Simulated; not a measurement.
# Reading g(r): 85SiO₂–15Na₂O (mol %) glass

An 85SiO₂–15Na₂O (mol %) glass at 2.42 g/cm³. 141 atoms were held at 4000 K as a melt, then quenched to 300 K at 100 K/ps, with the pair potential of Pedone and co-workers (2006). After that the atoms were relaxed with RPBE in the fixed cell. At this density RPBE finds a pressure of 1.9 GPa: the cell would rather grow. g(r) compares the number of pairs at each distance with that of a uniform spread of atoms, here smoothed by 0.09 Å.

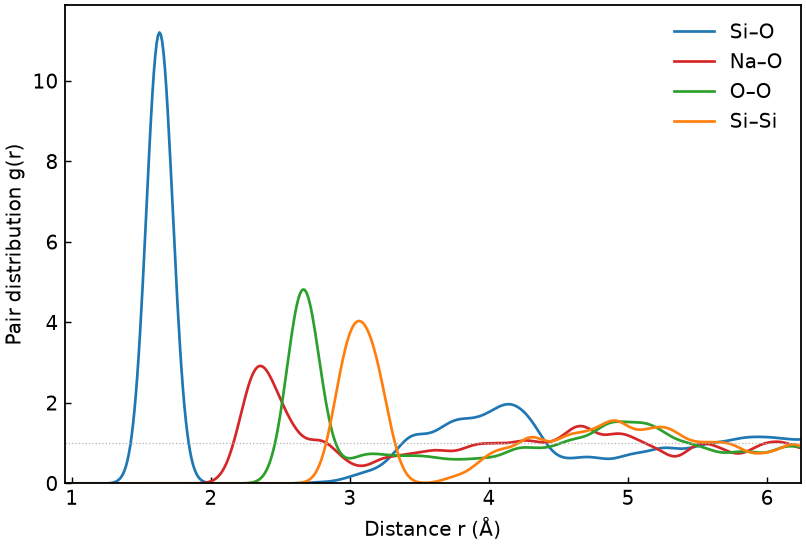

**Which pair of atoms stands closest, and where is its first peak?** Si–O, at 1.63 Å.

**How many O neighbours has a Si atom, and does the number depend on a cutoff?** The Si–O bonds average 1.64 Å, with a spread of 0.03 Å, and no Si–O pair lies between 1.77 and 2.79 Å, so neighbours can be counted without a choice of cutoff: every Si atom has four.

Unless a measurement is named, the values are calculated.

Cost of the run (relaxation of atoms, RPBE, Na14Si40O87, 141 atoms, k-mesh 1×1×1, cutoff 420 eV): 4.8 min of wall time on 4 threads of Intel Xeon Platinum 8259CL at 2.50GHz (Skylake/Cascade Lake), shared host.
